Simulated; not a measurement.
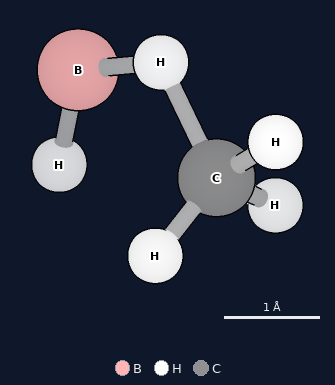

Figure 1. The structure as given in the input (ball-and-stick view, seen at a tilt).

Molecular dynamics, with input and output: CH5B (part 1 of 5)

The run: molecular dynamics of CH5B. Method and program: RKS B3LYP-D4/def2-SVP.

It belongs to a series of runs on one base structure; here: dynamics from the highest image of the converged band.

Input file:
```yaml
crystal:
  periodic: [false, false, false]
  atoms:
    - { symbol: B, position_ang: [-0.358699, 0.051033, 0.47243] }
    - { symbol: H, position_ang: [0.785697, 0.302953, 1.031424] }
    - { symbol: C, position_ang: [1.72685, 0.025489, 0.104655] }
    - { symbol: H, position_ang: [1.831756, -1.031124, -0.1726] }
    - { symbol: H, position_ang: [1.74691, 0.68476, -0.772423] }
    - { symbol: H, position_ang: [2.49889, 0.317905, 0.831984] }
    - { symbol: H, position_ang: [-0.480403, -0.351116, -0.660572] }
basis:
  gaussian: { orbitals: def2-SVP }
hamiltonian:
  xc: b3lyp
  dispersion: d4
md:
  timestep: 0.5
  n_steps: 200
  ensemble: nve
  temperature: 100.0
  initial_velocities: maxwell_boltzmann
  seed: 7665
```

Machine: 1 thread of Arm Neoverse V2, 24 GiB of memory available, shared host.

Run as:
```bash
dft run input.yaml --threads 1 --pin off --max-ram 2048MiB --backend cpu --events-out ev --progress --plain --runs-dir out
```

What the program printed:
```
Engine: dft, aarch64-unknown-linux-gnu
Functional definition: B3LYP
  parameter a0 = 0.2
  parameter ax = 0.72
  parameter ac = 0.81
  exchange = (1 - a0 - ax)*slater_x + ax*b88_x + a0*exact_x
  correlation = (1 - ac)*vwn_rpa_c + ac*lyp_c
605 factors; integrals over basis functions are off by at most 4.2e-4 eV
mean field evaluation 1: about -1784.2776 eV, gradient 4.2e1 eV
mean field evaluation 2: about -1778.5275 eV, gradient 5.8e1 eV
mean field evaluation 4: about -1788.9146 eV, gradient 2.8e0 eV
mean field evaluation 8: about -1788.9415 eV, gradient 4.7e-2 eV
mean field -1788.94147507 eV, -65.7423866208 hartree, gradient 4.1e-5 eV, S^2 0.000000; 0 other end points of the search recorded, 0 dependent functions left out
the calculation of the forces begins
reference -1788.94167852 eV, -65.7423940974 hartree; 8, 8 occupied and 45, 45 virtual orbitals, 605 factors
md step     0: t =     0.00 fs  T =   100.0 K  F+E_penalty+E_count = -1789.05026726 eV  E_kin = 0.064630 eV  conserved = -1788.98563727 eV  (23 SCF iters)
these checks for a lower state are left out or cut short: starts, cluster_reference, orbital_swaps, neighbouring_geometries, increment
605 factors; integrals over basis functions are off by at most 4.2e-4 eV
mean field evaluation 16: about -1788.9395 eV, gradient 3.6e-1 eV
mean field -1788.94001561 eV, -65.7423329867 hartree, gradient 2.1e-5 eV, S^2 0.000000; 0 other end points of the search recorded, 0 dependent functions left out
the calculation of the forces begins
reference -1788.94021912 eV, -65.7423404654 hartree; 8, 8 occupied and 45, 45 virtual orbitals, 605 factors
md step     1: t =     0.50 fs  T =    97.7 K  F+E_penalty+E_count = -1789.04877604 eV  E_kin = 0.063164 eV  conserved = -1788.98561180 eV  (22 SCF iters)
[... from here on the SCF iterations and repeated set-up lines of each step are left out, up to the last step ...]
md step     2: t =     1.00 fs  T =    91.5 K  F+E_penalty+E_count = -1789.04467492 eV  E_kin = 0.059123 eV  conserved = -1788.98555177 eV  (22 SCF iters)
md step     3: t =     1.50 fs  T =    82.7 K  F+E_penalty+E_count = -1789.03889639 eV  E_kin = 0.053420 eV  conserved = -1788.98547687 eV  (22 SCF iters)
md step     4: t =     2.00 fs  T =    73.0 K  F+E_penalty+E_count = -1789.03261549 eV  E_kin = 0.047207 eV  conserved = -1788.98540821 eV  (22 SCF iters)
md step     5: t =     2.50 fs  T =    64.3 K  F+E_penalty+E_count = -1789.02691578 eV  E_kin = 0.041553 eV  conserved = -1788.98536278 eV  (22 SCF iters)
md step     6: t =     3.00 fs  T =    57.5 K  F+E_penalty+E_count = -1789.02251780 eV  E_kin = 0.037168 eV  conserved = -1788.98534999 eV  (22 SCF iters)
md step     7: t =     3.50 fs  T =    53.0 K  F+E_penalty+E_count = -1789.01962747 eV  E_kin = 0.034257 eV  conserved = -1788.98537021 eV  (22 SCF iters)
md step     8: t =     4.00 fs  T =    50.3 K  F+E_penalty+E_count = -1789.01792999 eV  E_kin = 0.032515 eV  conserved = -1788.98541495 eV  (22 SCF iters)
md step     9: t =     4.50 fs  T =    48.4 K  F+E_penalty+E_count = -1789.01672663 eV  E_kin = 0.031258 eV  conserved = -1788.98546857 eV  (22 SCF iters)
md step    10: t =     5.00 fs  T =    45.9 K  F+E_penalty+E_count = -1789.01518511 eV  E_kin = 0.029673 eV  conserved = -1788.98551168 eV  (22 SCF iters)
md step    11: t =     5.50 fs  T =    42.0 K  F+E_penalty+E_count = -1789.01264699 eV  E_kin = 0.027121 eV  conserved = -1788.98552630 eV  (22 SCF iters)
md step    12: t =     6.00 fs  T =    36.2 K  F+E_penalty+E_count = -1789.00890722 eV  E_kin = 0.023405 eV  conserved = -1788.98550238 eV  (22 SCF iters)
md step    13: t =     6.50 fs  T =    29.3 K  F+E_penalty+E_count = -1789.00436417 eV  E_kin = 0.018921 eV  conserved = -1788.98544356 eV  (22 SCF iters)
md step    14: t =     7.00 fs  T =    22.6 K  F+E_penalty+E_count = -1788.99995409 eV  E_kin = 0.014585 eV  conserved = -1788.98536873 eV  (22 SCF iters)
md step    15: t =     7.50 fs  T =    17.9 K  F+E_penalty+E_count = -1788.99685175 eV  E_kin = 0.011545 eV  conserved = -1788.98530644 eV  (22 SCF iters)
md step    16: t =     8.00 fs  T =    16.6 K  F+E_penalty+E_count = -1788.99602816 eV  E_kin = 0.010745 eV  conserved = -1788.98528270 eV  (23 SCF iters)
md step    17: t =     8.50 fs  T =    19.4 K  F+E_penalty+E_count = -1788.99785164 eV  E_kin = 0.012543 eV  conserved = -1788.98530823 eV  (20 SCF iters)
md step    18: t =     9.00 fs  T =    25.6 K  F+E_penalty+E_count = -1789.00192490 eV  E_kin = 0.016552 eV  conserved = -1788.98537279 eV  (20 SCF iters)
md step    19: t =     9.50 fs  T =    33.7 K  F+E_penalty+E_count = -1789.00724079 eV  E_kin = 0.021790 eV  conserved = -1788.98545065 eV  (22 SCF iters)
md step    20: t =    10.00 fs  T =    41.9 K  F+E_penalty+E_count = -1789.01257641 eV  E_kin = 0.027063 eV  conserved = -1788.98551333 eV  (24 SCF iters)
md step    21: t =    10.50 fs  T =    48.6 K  F+E_penalty+E_count = -1789.01693427 eV  E_kin = 0.031393 eV  conserved = -1788.98554167 eV  (22 SCF iters)
md step    22: t =    11.00 fs  T =    53.1 K  F+E_penalty+E_count = -1789.01984514 eV  E_kin = 0.034314 eV  conserved = -1788.98553150 eV  (22 SCF iters)
md step    23: t =    11.50 fs  T =    55.6 K  F+E_penalty+E_count = -1789.02144188 eV  E_kin = 0.035950 eV  conserved = -1788.98549200 eV  (22 SCF iters)
md step    24: t =    12.00 fs  T =    57.1 K  F+E_penalty+E_count = -1789.02232334 eV  E_kin = 0.036883 eV  conserved = -1788.98543986 eV  (22 SCF iters)
md step    25: t =    12.50 fs  T =    58.6 K  F+E_penalty+E_count = -1789.02329525 eV  E_kin = 0.037902 eV  conserved = -1788.98539285 eV  (22 SCF iters)
md step    26: t =    13.00 fs  T =    61.5 K  F+E_penalty+E_count = -1789.02508992 eV  E_kin = 0.039725 eV  conserved = -1788.98536465 eV  (20 SCF iters)
md step    27: t =    13.50 fs  T =    66.2 K  F+E_penalty+E_count = -1789.02814654 eV  E_kin = 0.042785 eV  conserved = -1788.98536201 eV  (21 SCF iters)
md step    28: t =    14.00 fs  T =    72.9 K  F+E_penalty+E_count = -1789.03250206 eV  E_kin = 0.047118 eV  conserved = -1788.98538359 eV  (21 SCF iters)
md step    29: t =    14.50 fs  T =    81.1 K  F+E_penalty+E_count = -1789.03781179 eV  E_kin = 0.052391 eV  conserved = -1788.98542041 eV  (20 SCF iters)
md step    30: t =    15.00 fs  T =    89.8 K  F+E_penalty+E_count = -1789.04349301 eV  E_kin = 0.058035 eV  conserved = -1788.98545762 eV  (21 SCF iters)
md step    31: t =    15.50 fs  T =    98.2 K  F+E_penalty+E_count = -1789.04896184 eV  E_kin = 0.063484 eV  conserved = -1788.98547785 eV  (22 SCF iters)
md step    32: t =    16.00 fs  T =   105.9 K  F+E_penalty+E_count = -1789.05390898 eV  E_kin = 0.068443 eV  conserved = -1788.98546598 eV  (23 SCF iters)
md step    33: t =    16.50 fs  T =   113.1 K  F+E_penalty+E_count = -1789.05853565 eV  E_kin = 0.073120 eV  conserved = -1788.98541536 eV  (23 SCF iters)
md step    34: t =    17.00 fs  T =   121.2 K  F+E_penalty+E_count = -1789.06365386 eV  E_kin = 0.078320 eV  conserved = -1788.98533347 eV  (23 SCF iters)
md step    35: t =    17.50 fs  T =   132.0 K  F+E_penalty+E_count = -1789.07057381 eV  E_kin = 0.085333 eV  conserved = -1788.98524096 eV  (23 SCF iters)
md step    36: t =    18.00 fs  T =   148.0 K  F+E_penalty+E_count = -1789.08078854 eV  E_kin = 0.095626 eV  conserved = -1788.98516226 eV  (23 SCF iters)
md step    37: t =    18.50 fs  T =   170.9 K  F+E_penalty+E_count = -1789.09559020 eV  E_kin = 0.110478 eV  conserved = -1788.98511267 eV  (23 SCF iters)
md step    38: t =    19.00 fs  T =   202.3 K  F+E_penalty+E_count = -1789.11580870 eV  E_kin = 0.130716 eV  conserved = -1788.98509311 eV  (23 SCF iters)
md step    39: t =    19.50 fs  T =   242.4 K  F+E_penalty+E_count = -1789.14178237 eV  E_kin = 0.156691 eV  conserved = -1788.98509161 eV  (23 SCF iters)
md step    40: t =    20.00 fs  T =   291.6 K  F+E_penalty+E_count = -1789.17356246 eV  E_kin = 0.188472 eV  conserved = -1788.98509043 eV  (24 SCF iters, 3 dispersion substeps)
md step    41: t =    20.50 fs  T =   350.1 K  F+E_penalty+E_count = -1789.21130330 eV  E_kin = 0.226245 eV  conserved = -1788.98505807 eV  (24 SCF iters, 3 dispersion substeps)
md step    42: t =    21.00 fs  T =   418.8 K  F+E_penalty+E_count = -1789.25565758 eV  E_kin = 0.270679 eV  conserved = -1788.98497872 eV  (23 SCF iters, 3 dispersion substeps)
md step    43: t =    21.50 fs  T =   500.0 K  F+E_penalty+E_count = -1789.30802933 eV  E_kin = 0.323176 eV  conserved = -1788.98485366 eV  (23 SCF iters, 3 dispersion substeps)
md step    44: t =    22.00 fs  T =   597.1 K  F+E_penalty+E_count = -1789.37057429 eV  E_kin = 0.385876 eV  conserved = -1788.98469872 eV  (24 SCF iters, 3 dispersion substeps)
md step    45: t =    22.50 fs  T =   714.0 K  F+E_penalty+E_count = -1789.44597407 eV  E_kin = 0.461436 eV  conserved = -1788.98453770 eV  (24 SCF iters, 3 dispersion substeps)
md step    46: t =    23.00 fs  T =   855.2 K  F+E_penalty+E_count = -1789.53708178 eV  E_kin = 0.552686 eV  conserved = -1788.98439565 eV  (24 SCF iters, 3 dispersion substeps)
md step    47: t =    23.50 fs  T =  1024.7 K  F+E_penalty+E_count = -1789.64654812 eV  E_kin = 0.662254 eV  conserved = -1788.98429439 eV  (22 SCF iters, 3 dispersion substeps)
md step    48: t =    24.00 fs  T =  1225.8 K  F+E_penalty+E_count = -1789.77650254 eV  E_kin = 0.792250 eV  conserved = -1788.98425208 eV  (22 SCF iters, 3 dispersion substeps)
md step    49: t =    24.50 fs  T =  1460.7 K  F+E_penalty+E_count = -1789.92830696 eV  E_kin = 0.944021 eV  conserved = -1788.98428614 eV  (23 SCF iters, 3 dispersion substeps)
md step    50: t =    25.00 fs  T =  1729.7 K  F+E_penalty+E_count = -1790.10234991 eV  E_kin = 1.117934 eV  conserved = -1788.98441625 eV  (23 SCF iters, 3 dispersion substeps)
md step    51: t =    25.50 fs  T =  2031.8 K  F+E_penalty+E_count = -1790.29783564 eV  E_kin = 1.313170 eV  conserved = -1788.98466571 eV  (23 SCF iters, 3 dispersion substeps)
md step    52: t =    26.00 fs  T =  2363.4 K  F+E_penalty+E_count = -1790.51254000 eV  E_kin = 1.527482 eV  conserved = -1788.98505756 eV  (23 SCF iters, 3 dispersion substeps)
md step    53: t =    26.50 fs  T =  2718.5 K  F+E_penalty+E_count = -1790.74256363 eV  E_kin = 1.756956 eV  conserved = -1788.98560761 eV  (23 SCF iters, 3 dispersion substeps)
md step    54: t =    27.00 fs  T =  3088.1 K  F+E_penalty+E_count = -1790.98215155 eV  E_kin = 1.995833 eV  conserved = -1788.98631887 eV  (22 SCF iters, 3 dispersion substeps)
md step    55: t =    27.50 fs  T =  3460.4 K  F+E_penalty+E_count = -1791.22365261 eV  E_kin = 2.236479 eV  conserved = -1788.98717369 eV  (23 SCF iters, 3 dispersion substeps)
md step    56: t =    28.00 fs  T =  3821.2 K  F+E_penalty+E_count = -1791.45773256 eV  E_kin = 2.469621 eV  conserved = -1788.98811155 eV  (21 SCF iters, 3 dispersion substeps)
md step    57: t =    28.50 fs  T =  4154.5 K  F+E_penalty+E_count = -1791.67407912 eV  E_kin = 2.685057 eV  conserved = -1788.98902172 eV  (22 SCF iters, 3 dispersion substeps)
md step    58: t =    29.00 fs  T =  4445.1 K  F+E_penalty+E_count = -1791.86265896 eV  E_kin = 2.872867 eV  conserved = -1788.98979173 eV  (21 SCF iters, 3 dispersion substeps)
md step    59: t =    29.50 fs  T =  4679.9 K  F+E_penalty+E_count = -1792.01499793 eV  E_kin = 3.024636 eV  conserved = -1788.99036238 eV  (21 SCF iters, 3 dispersion substeps)
md step    60: t =    30.00 fs  T =  4849.4 K  F+E_penalty+E_count = -1792.12489984 eV  E_kin = 3.134195 eV  conserved = -1788.99070514 eV  (21 SCF iters, 3 dispersion substeps)
md step    61: t =    30.50 fs  T =  4948.0 K  F+E_penalty+E_count = -1792.18871178 eV  E_kin = 3.197890 eV  conserved = -1788.99082214 eV  (21 SCF iters, 3 dispersion substeps)
md step    62: t =    31.00 fs  T =  4973.6 K  F+E_penalty+E_count = -1792.20516457 eV  E_kin = 3.214412 eV  conserved = -1788.99075282 eV  (21 SCF iters, 3 dispersion substeps)
md step    63: t =    31.50 fs  T =  4927.2 K  F+E_penalty+E_count = -1792.17492555 eV  E_kin = 3.184427 eV  conserved = -1788.99049898 eV  (21 SCF iters, 3 dispersion substeps)
md step    64: t =    32.00 fs  T =  4814.3 K  F+E_penalty+E_count = -1792.10160329 eV  E_kin = 3.111482 eV  conserved = -1788.99012108 eV  (21 SCF iters, 3 dispersion substeps)
md step    65: t =    32.50 fs  T =  4644.5 K  F+E_penalty+E_count = -1791.99143275 eV  E_kin = 3.001711 eV  conserved = -1788.98972168 eV  (21 SCF iters, 5 dispersion substeps)
md step    66: t =    33.00 fs  T =  4428.0 K  F+E_penalty+E_count = -1791.85113316 eV  E_kin = 2.861795 eV  conserved = -1788.98933816 eV  (21 SCF iters, 5 dispersion substeps)
md step    67: t =    33.50 fs  T =  4174.6 K  F+E_penalty+E_count = -1791.68702832 eV  E_kin = 2.698033 eV  conserved = -1788.98899561 eV  (21 SCF iters, 5 dispersion substeps)
md step    68: t =    34.00 fs  T =  3893.1 K  F+E_penalty+E_count = -1791.50484056 eV  E_kin = 2.516137 eV  conserved = -1788.98870334 eV  (22 SCF iters, 5 dispersion substeps)
md step    69: t =    34.50 fs  T =  3591.6 K  F+E_penalty+E_count = -1791.30967846 eV  E_kin = 2.321227 eV  conserved = -1788.98845123 eV  (21 SCF iters, 5 dispersion substeps)
md step    70: t =    35.00 fs  T =  3277.2 K  F+E_penalty+E_count = -1791.10623350 eV  E_kin = 2.118022 eV  conserved = -1788.98821118 eV  (22 SCF iters, 5 dispersion substeps)
md step    71: t =    35.50 fs  T =  2957.2 K  F+E_penalty+E_count = -1790.89919641 eV  E_kin = 1.911252 eV  conserved = -1788.98794397 eV  (22 SCF iters, 5 dispersion substeps)
md step    72: t =    36.00 fs  T =  2639.9 K  F+E_penalty+E_count = -1790.69379790 eV  E_kin = 1.706184 eV  conserved = -1788.98761439 eV  (23 SCF iters, 5 dispersion substeps)
md step    73: t =    36.50 fs  T =  2334.9 K  F+E_penalty+E_count = -1790.49627860 eV  E_kin = 1.509073 eV  conserved = -1788.98720550 eV  (23 SCF iters, 5 dispersion substeps)
md step    74: t =    37.00 fs  T =  2053.8 K  F+E_penalty+E_count = -1790.31408944 eV  E_kin = 1.327362 eV  conserved = -1788.98672772 eV  (22 SCF iters, 5 dispersion substeps)
md step    75: t =    37.50 fs  T =  1809.5 K  F+E_penalty+E_count = -1790.15568194 eV  E_kin = 1.169476 eV  conserved = -1788.98620622 eV  (23 SCF iters, 5 dispersion substeps)
md step    76: t =    38.00 fs  T =  1615.5 K  F+E_penalty+E_count = -1790.02977992 eV  E_kin = 1.044117 eV  conserved = -1788.98566313 eV  (23 SCF iters, 5 dispersion substeps)
md step    77: t =    38.50 fs  T =  1484.4 K  F+E_penalty+E_count = -1789.94441706 eV  E_kin = 0.959358 eV  conserved = -1788.98505881 eV  (24 SCF iters, 5 dispersion substeps)
md step    78: t =    39.00 fs  T =  1435.6 K  F+E_penalty+E_count = -1789.91213227 eV  E_kin = 0.927840 eV  conserved = -1788.98429234 eV  (24 SCF iters, 5 dispersion substeps)
md step    79: t =    39.50 fs  T =  1500.3 K  F+E_penalty+E_count = -1789.95335488 eV  E_kin = 0.969635 eV  conserved = -1788.98372025 eV  (24 SCF iters, 5 dispersion substeps)
md step    80: t =    40.00 fs  T =  1693.9 K  F+E_penalty+E_count = -1790.07860947 eV  E_kin = 1.094781 eV  conserved = -1788.98382889 eV  (23 SCF iters, 5 dispersion substeps)
md step    81: t =    40.50 fs  T =  2014.0 K  F+E_penalty+E_count = -1790.28691676 eV  E_kin = 1.301628 eV  conserved = -1788.98528846 eV  (23 SCF iters, 5 dispersion substeps)
md step    82: t =    41.00 fs  T =  2431.4 K  F+E_penalty+E_count = -1790.55983078 eV  E_kin = 1.571396 eV  conserved = -1788.98843493 eV  (23 SCF iters, 5 dispersion substeps)
md step    83: t =    41.50 fs  T =  2885.4 K  F+E_penalty+E_count = -1790.85708066 eV  E_kin = 1.864853 eV  conserved = -1788.99222729 eV  (21 SCF iters, 5 dispersion substeps)
md step    84: t =    42.00 fs  T =  3308.8 K  F+E_penalty+E_count = -1791.13242557 eV  E_kin = 2.138485 eV  conserved = -1788.99394065 eV  (21 SCF iters, 5 dispersion substeps)
md step    85: t =    42.50 fs  T =  3681.2 K  F+E_penalty+E_count = -1791.37056689 eV  E_kin = 2.379134 eV  conserved = -1788.99143248 eV  (21 SCF iters, 5 dispersion substeps)
md step    86: t =    43.00 fs  T =  4059.1 K  F+E_penalty+E_count = -1791.61081478 eV  E_kin = 2.623417 eV  conserved = -1788.98739751 eV  (21 SCF iters, 5 dispersion substeps)
md step    87: t =    43.50 fs  T =  4514.3 K  F+E_penalty+E_count = -1791.90570160 eV  E_kin = 2.917560 eV  conserved = -1788.98814112 eV  (21 SCF iters, 5 dispersion substeps)
md step    88: t =    44.00 fs  T =  5020.5 K  F+E_penalty+E_count = -1792.23933799 eV  E_kin = 3.244731 eV  conserved = -1788.99460708 eV  (21 SCF iters, 5 dispersion substeps)
md step    89: t =    44.50 fs  T =  5440.7 K  F+E_penalty+E_count = -1792.51715634 eV  E_kin = 3.516319 eV  conserved = -1789.00083771 eV  (21 SCF iters, 5 dispersion substeps)
md step    90: t =    45.00 fs  T =  5636.0 K  F+E_penalty+E_count = -1792.64492358 eV  E_kin = 3.642519 eV  conserved = -1789.00240485 eV  (21 SCF iters, 5 dispersion substeps)
md step    91: t =    45.50 fs  T =  5557.7 K  F+E_penalty+E_count = -1792.59184809 eV  E_kin = 3.591951 eV  conserved = -1788.99989681 eV  (22 SCF iters, 5 dispersion substeps)
md step    92: t =    46.00 fs  T =  5239.7 K  F+E_penalty+E_count = -1792.38213172 eV  E_kin = 3.386399 eV  conserved = -1788.99573293 eV  (21 SCF iters, 5 dispersion substeps)
md step    93: t =    46.50 fs  T =  4752.2 K  F+E_penalty+E_count = -1792.06305359 eV  E_kin = 3.071338 eV  conserved = -1788.99171550 eV  (21 SCF iters, 5 dispersion substeps)
md step    94: t =    47.00 fs  T =  4183.6 K  F+E_penalty+E_count = -1791.69255723 eV  E_kin = 2.703831 eV  conserved = -1788.98872665 eV  (22 SCF iters, 5 dispersion substeps)
md step    95: t =    47.50 fs  T =  3602.5 K  F+E_penalty+E_count = -1791.31510762 eV  E_kin = 2.328323 eV  conserved = -1788.98678490 eV  (23 SCF iters, 5 dispersion substeps)
md step    96: t =    48.00 fs  T =  3042.2 K  F+E_penalty+E_count = -1790.95168707 eV  E_kin = 1.966204 eV  conserved = -1788.98548309 eV  (23 SCF iters, 5 dispersion substeps)
md step    97: t =    48.50 fs  T =  2527.4 K  F+E_penalty+E_count = -1790.61810153 eV  E_kin = 1.633473 eV  conserved = -1788.98462843 eV  (22 SCF iters, 5 dispersion substeps)
md step    98: t =    49.00 fs  T =  2080.4 K  F+E_penalty+E_count = -1790.32869984 eV  E_kin = 1.344577 eV  conserved = -1788.98412265 eV  (23 SCF iters, 5 dispersion substeps)
md step    99: t =    49.50 fs  T =  1714.1 K  F+E_penalty+E_count = -1790.09162956 eV  E_kin = 1.107812 eV  conserved = -1788.98381784 eV  (23 SCF iters, 5 dispersion substeps)
md step   100: t =    50.00 fs  T =  1435.1 K  F+E_penalty+E_count = -1789.91115821 eV  E_kin = 0.927508 eV  conserved = -1788.98365012 eV  (23 SCF iters, 5 dispersion substeps)
md step   101: t =    50.50 fs  T =  1246.1 K  F+E_penalty+E_count = -1789.78896536 eV  E_kin = 0.805344 eV  conserved = -1788.98362091 eV  (22 SCF iters, 5 dispersion substeps)
md step   102: t =    51.00 fs  T =  1145.3 K  F+E_penalty+E_count = -1789.72398382 eV  E_kin = 0.740229 eV  conserved = -1788.98375487 eV  (23 SCF iters, 5 dispersion substeps)
md step   103: t =    51.50 fs  T =  1130.4 K  F+E_penalty+E_count = -1789.71461364 eV  E_kin = 0.730564 eV  conserved = -1788.98404986 eV  (23 SCF iters, 5 dispersion substeps)
md step   104: t =    52.00 fs  T =  1201.3 K  F+E_penalty+E_count = -1789.76102471 eV  E_kin = 0.776380 eV  conserved = -1788.98464455 eV  (24 SCF iters, 5 dispersion substeps)
md step   105: t =    52.50 fs  T =  1346.3 K  F+E_penalty+E_count = -1789.85580700 eV  E_kin = 0.870088 eV  conserved = -1788.98571865 eV  (24 SCF iters, 5 dispersion substeps)
md step   106: t =    53.00 fs  T =  1539.6 K  F+E_penalty+E_count = -1789.98233316 eV  E_kin = 0.995074 eV  conserved = -1788.98725918 eV  (23 SCF iters, 5 dispersion substeps)
md step   107: t =    53.50 fs  T =  1749.0 K  F+E_penalty+E_count = -1790.11935339 eV  E_kin = 1.130347 eV  conserved = -1788.98900671 eV  (23 SCF iters, 5 dispersion substeps)
md step   108: t =    54.00 fs  T =  1942.5 K  F+E_penalty+E_count = -1790.24564924 eV  E_kin = 1.255426 eV  conserved = -1788.99022355 eV  (23 SCF iters, 5 dispersion substeps)
md step   109: t =    54.50 fs  T =  2106.5 K  F+E_penalty+E_count = -1790.35110039 eV  E_kin = 1.361412 eV  conserved = -1788.98968789 eV  (23 SCF iters, 5 dispersion substeps)
md step   110: t =    55.00 fs  T =  2269.8 K  F+E_penalty+E_count = -1790.45357080 eV  E_kin = 1.467003 eV  conserved = -1788.98656800 eV  (23 SCF iters, 5 dispersion substeps)
```

Run time: the B3LYP-D4/def2-SVP dynamics run behind this (7 atoms in its input) took 2.6 min (wall time) on one thread of Arm Neoverse V2. The machine was shared, so the time is rough. The program was a development build.
